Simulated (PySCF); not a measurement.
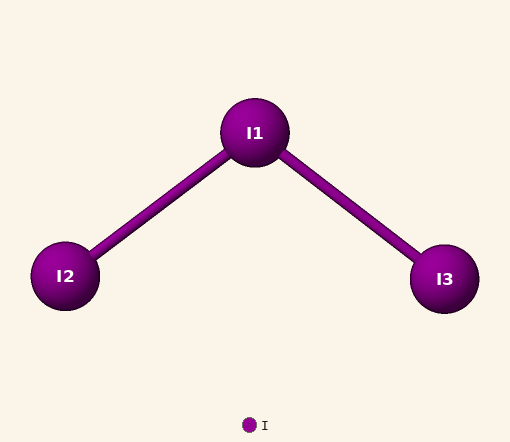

Charge +1, singlet. Harmonic vibrations computed with RKS-based PBE0, I def2-TZVP with ECP28; scalar-relativistic core potentials; density fitting (PySCF 2.14.0) at a stationary point of the same level.

Minimum or transition state?

A minimum: no imaginary frequency, and the lowest mode lies at 59 cm⁻¹.

List the wavenumbers.

3 modes: 59, 208, 215 cm⁻¹.

The PySCF run behind this (3 atoms in its input) needed 41 s of wall time on 4 threads (processor not recorded).
